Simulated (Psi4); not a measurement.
**Single-point calculation of AgBr (charge +1) (part 1 of 2)**

- system: AgBr, charge +1, multiplicity 2
- method: MP3/def2-TZVPPD, UHF, core potentials def2 (Psi4 1.11)

The geometry is that of the parent species in another charge or spin state. The geometry comes from this level: PBE0-D4/def2-TZVP.

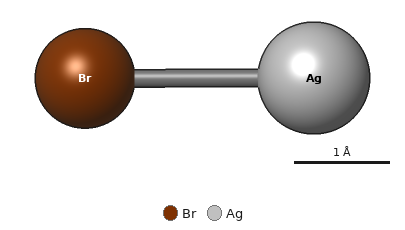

*The input geometry (ball-and-stick view, seen on its broad side). Sticks mark near contacts.*

**Input (run.py)**
```python
import numpy as np
from ase.calculators.psi4 import Psi4
from ase import Atoms

mol = Atoms(['Br', 'Ag'], positions=[
    [1.040000, -0.393400, 0.519100],
    [-1.010500, 0.333200, -0.515000],
])
calc = Psi4(atoms=mol, method='mp3', basis='def2-TZVPPD', memory='1600MB', num_threads=1, charge=1, multiplicity=2, label='calc', reference='uhf')
calc.psi4.set_options({'puream': True, 'e_convergence': 1e-09, 'd_convergence': 1e-08, 'scf_type': 'pk', 'num_frozen_docc': 9, 'maxiter': 200, 'mp_type': 'conv'})
mol.calc = calc

print(f'energy: {mol.get_potential_energy():.6f} eV')
```

Launch command:
```bash
python run.py
```

**What the program printed**
```
=> Loading Basis Set <=

    Name: DEF2-TZVPPD
    Role: ORBITAL
    Keyword: BASIS

    !!!  WARNING: ECP capability is in beta. Please check occupations closely.  !!!

         ---------------------------------------------------------
                                   SCF
                              UHF Reference
                        1 Threads,   1525 MiB Core
         ---------------------------------------------------------

  ==> Geometry <==

    Molecular point group: c1
    Full point group: C_inf_v

    Geometry (in Angstrom), charge = 1, multiplicity = 2:

       Center              X                  Y                   Z               Mass
    ------------   -----------------  -----------------  -----------------  -----------------
         BR           1.179662280852    -0.418016392717     0.594922586993    78.918337600000
         AG          -0.870837719148     0.308583607283    -0.439177413007   106.905091600000

  Running in c1 symmetry.

  Rotational constants: A = ************  B =      0.06400  C =      0.06400 [cm^-1]
  Rotational constants: A = ************  B =   1918.55414  C =   1918.55414 [MHz]
  Nuclear repulsion =  146.096271453282725

  Charge       = 1
  Multiplicity = 2
  Electrons    = 53
  Nalpha       = 27
  Nbeta        = 26

  ==> Algorithm <==

  SCF Algorithm Type is PK.
  DIIS enabled.
  MOM disabled.
  Fractional occupation disabled.
  Guess Type is SAD.
  Energy threshold   = 1.00e-09
  Density threshold  = 1.00e-08
  Integral threshold = 1.00e-12

  ==> Primary Basis <==

  Basis Set: DEF2-TZVPPD
    Blend: DEF2-TZVPPD
    Number of shells: 35
    Number of basis functions: 113
    Number of Cartesian functions: 136
    Spherical Harmonics?: true
    Max angular momentum: 4

  Core potential: DEF2-TZVPPD
    Number of shells: 4
    Number of ECP primitives: 14
    Number of ECP core electrons: 28
    Max angular momentum: 3

  ==> Integral Setup <==

  Using in-core PK algorithm.
   Calculation information:
      Number of atoms:                   2
      Number of AO shells:              35
      Number of primitives:             65
      Number of atomic orbitals:       136
      Number of basis functions:       113

      Integral cutoff                 1.00e-12
      Number of threads:                 1

  Performing in-core PK
  Using 41492922 doubles for integral storage.
  We computed 183849 shell quartets total.
  Whereas there are 198765 unique shell quartets.

  ==> DiskJK: Disk-Based J/K Matrices <==

    J tasked:                  Yes
    K tasked:                  Yes
    wK tasked:                  No
    Memory [MiB]:             1144
    Schwarz Cutoff:          1E-12

  Minimum eigenvalue in the overlap matrix is 3.6058675621E-03.
  Reciprocal condition number of the overlap matrix is 8.1585600714E-04.
    Using symmetric orthogonalization.

  ==> Pre-Iterations <==

  SCF Guess: Superposition of Atomic Densities via on-the-fly atomic UHF (no occupation information).

   -------------------------
    Irrep   Nso     Nmo
   -------------------------
     A        113     113
   -------------------------
    Total     113     113
   -------------------------

  ==> Iterations <==

                        Total Energy        Delta E     RMS |[F,P]|

   @UHF iter SAD: -2716.38032111340135   -2.71638e+03   0.00000e+00
   @UHF iter   1: -2717.95764095996128   -1.57732e+00   1.10841e-02 ADIIS/DIIS
   @UHF iter   2: -2718.13901101470219   -1.81370e-01   6.99948e-03 ADIIS/DIIS
   @UHF iter   3: -2718.24751386190655   -1.08503e-01   6.05155e-04 ADIIS/DIIS
   @UHF iter   4: -2718.25291089538314   -5.39703e-03   4.42269e-04 ADIIS/DIIS
   @UHF iter   5: -2718.25621850107927   -3.30761e-03   2.29998e-04 ADIIS/DIIS
   @UHF iter   6: -2718.25866866228125   -2.45016e-03   1.05786e-04 ADIIS/DIIS
   @UHF iter   7: -2718.25908711000739   -4.18448e-04   4.10706e-05 DIIS
   @UHF iter   8: -2718.25915251945980   -6.54095e-05   1.81809e-05 DIIS
   @UHF iter   9: -2718.25916562871771   -1.31093e-05   1.24653e-05 DIIS
   @UHF iter  10: -2718.25917658825438   -1.09595e-05   1.15105e-05 DIIS
   @UHF iter  11: -2718.25917921920109   -2.63095e-06   1.16596e-05 DIIS
   @UHF iter  12: -2718.25914766573715    3.15535e-05   8.86646e-06 DIIS
   @UHF iter  13: -2718.25912472097116    2.29448e-05   6.07926e-06 DIIS
   @UHF iter  14: -2718.25912349866940    1.22230e-06   1.67677e-06 DIIS
   @UHF iter  15: -2718.25912344979406    4.88753e-08   3.57399e-07 DIIS
   @UHF iter  16: -2718.25912345107554   -1.28148e-09   1.32156e-07 DIIS
   @UHF iter  17: -2718.25912345148026   -4.04725e-10   5.20061e-08 DIIS
   @UHF iter  18: -2718.25912345152210   -4.18368e-11   1.87793e-08 DIIS
   @UHF iter  19: -2718.25912345152847   -6.36646e-12   6.71697e-09 DIIS
  Energy and wave function converged.

  ==> Post-Iterations <==

   @Spin Contamination Metric:   1.560028738E-02
   @S^2 Expected:                7.500000000E-01
   @S^2 Observed:                7.656002874E-01
   @S   Expected:                5.000000000E-01
   @S   Observed:                5.000000000E-01

    Orbital Energies [Eh]
    ---------------------

    Alpha Occupied:

       1A   -490.268213     2A    -65.408974     3A    -58.768934
       4A    -58.761847     5A    -58.761847     6A    -10.083871
       7A     -7.707597     8A     -7.684238     9A     -7.684238
      10A     -4.634644    11A     -3.442455    12A     -3.436400
      13A     -3.436400    14A     -3.419225    15A     -3.419225
      16A     -3.098766    17A     -3.087387    18A     -3.087387
      19A     -1.262966    20A     -0.853964    21A     -0.823434
      22A     -0.823434    23A     -0.810984    24A     -0.810984
      25A     -0.708003    26A     -0.650609    27A     -0.650609

    Alpha Virtual:

      28A     -0.198101    29A     -0.106040    30A     -0.106040
      31A     -0.072273    32A     -0.032094    33A     -0.032094
      34A     -0.030216    35A     -0.003061    36A      0.050018
      37A      0.050018    38A      0.061755    39A      0.061755
      40A      0.077214    41A      0.098871    42A      0.149267
      43A      0.149267    44A      0.223897    45A      0.294813
      46A      0.294813    47A      0.337575    48A      0.338466
      49A      0.338466    50A      0.379515    51A      0.379515
      52A      0.408483    53A      0.408483    54A      0.445356
      55A      0.484356    56A      0.484356    57A      0.597434
      58A      0.940429    59A      1.323838    60A      1.427797
      61A      1.427797    62A      1.510128    63A      1.510128
      64A      1.522162    65A      1.522162    66A      1.551408
      67A      1.551408    68A      1.571942    69A      1.591319
      70A      1.591319    71A      1.601516    72A      1.601516
      73A      1.639907    74A      1.639907    75A      1.676382
      76A      1.676382    77A      1.716170    78A      1.741474
      79A      1.741474    80A      1.774551    81A      1.844735
      82A      1.844735    83A      2.045929    84A      2.132508
      85A      2.132508    86A      2.224086    87A      2.224086
      88A      2.342423    89A      2.577361    90A      4.346657
      91A      4.346657    92A      4.346668    93A      4.346668
      94A      4.373415    95A      5.140754    96A      5.140754
      97A      5.141767    98A      5.141767    99A      5.189198
     100A      5.189198   101A      5.380839   102A      5.796043
     103A      5.796043   104A      5.798103   105A      5.798103
     106A      5.799268   107A      5.799268   108A      5.799434
     109A      5.799434   110A      5.836804   111A      7.829119
     112A     33.760702   113A    110.976948

    Beta Occupied:

       1A   -490.264456     2A    -65.407001     3A    -58.760741
       4A    -58.760741     5A    -58.758591     6A    -10.076649
       7A     -7.682512     8A     -7.682512     9A     -7.681647
      10A     -4.629548    11A     -3.432889    12A     -3.429185
      13A     -3.429185    14A     -3.418913    15A     -3.418913
      16A     -3.087027    17A     -3.087027    18A     -3.084787
      19A     -1.167653    20A     -0.820453    21A     -0.820453
      22A     -0.807439    23A     -0.807439    24A     -0.800576
      25A     -0.634324    26A     -0.634324

    Beta Virtual:

      27A     -0.293855    28A     -0.180163    29A     -0.100132
      30A     -0.100132    31A     -0.069773    32A     -0.030906
      33A     -0.030906    34A     -0.020957    35A      0.011177
      36A      0.050444    37A      0.050444    38A      0.077952
      39A      0.077952    40A      0.082395    41A      0.112951
      42A      0.153818    43A      0.153818    44A      0.250619
      45A      0.298371    46A      0.298371    47A      0.341240
      48A      0.341240    49A      0.371182    50A      0.410803
      51A      0.410803    52A      0.414139    53A      0.414139
      54A      0.475949    55A      0.498377    56A      0.498377
      57A      0.617182    58A      0.958343    59A      1.355561
      60A      1.450122    61A      1.450122    62A      1.519719
      63A      1.519719    64A      1.555969    65A      1.555969
      66A      1.564715    67A      1.564715    68A      1.594453
      69A      1.594453    70A      1.603537    71A      1.604103
      72A      1.604103    73A      1.651016    74A      1.651016
      75A      1.683412    76A      1.683412    77A      1.740190
      78A      1.751851    79A      1.751851    80A      1.809468
      81A      1.862258    82A      1.862259    83A      2.059896
      84A      2.134247    85A      2.134247    86A      2.228013
      87A      2.228013    88A      2.350468    89A      2.596923
      90A      4.348476    91A      4.348476    92A      4.362830
      93A      4.362830    94A      4.391880    95A      5.139592
      96A      5.139592    97A      5.142427    98A      5.142427
      99A      5.195291   100A      5.195291   101A      5.390020
     102A      5.796994   103A      5.796994   104A      5.798432
     105A      5.798432   106A      5.801389   107A      5.801389
     108A      5.801393   109A      5.801393   110A      5.839115
     111A      7.840764   112A     33.761689   113A    110.977030

    Final Occupation by Irrep:
              A
    DOCC [    26 ]
    SOCC [     1 ]
    NA   [    27 ]
    NB   [    26 ]

  @UHF Final Energy: -2718.25912345152847

   => Energetics <=

    Nuclear Repulsion Energy =            146.0962714532827249
    One-Electron Energy =               -4122.5391611840559563
    Two-Electron Energy =                1258.1837662792447645
    Total Energy =                      -2718.2591234515284668

  UHF NO Occupations:
  HONO-2 :   25  A 1.9981266
  HONO-1 :   26  A 1.9949486
  HONO-0 :   27  A 1.0000000
  LUNO+0 :   28  A 0.0050514
  LUNO+1 :   29  A 0.0018734
  LUNO+2 :   30  A 0.0003585
  LUNO+3 :   31  A 0.0003585

Computation Completed

Properties will be evaluated at   0.000000,   0.000000,   0.000000 [a0]

Properties computed using the SCF density matrix

 Multipole Moments:

 ------------------------------------------------------------------------------------
     Multipole            Electronic (a.u.)      Nuclear  (a.u.)        Total (a.u.)
```

Time and hardware: the Psi4 run behind this (2 atoms in its input) took 26 s of wall time on one thread of Intel Xeon 6975P-C (Granite Rapids). The host was shared with other jobs.
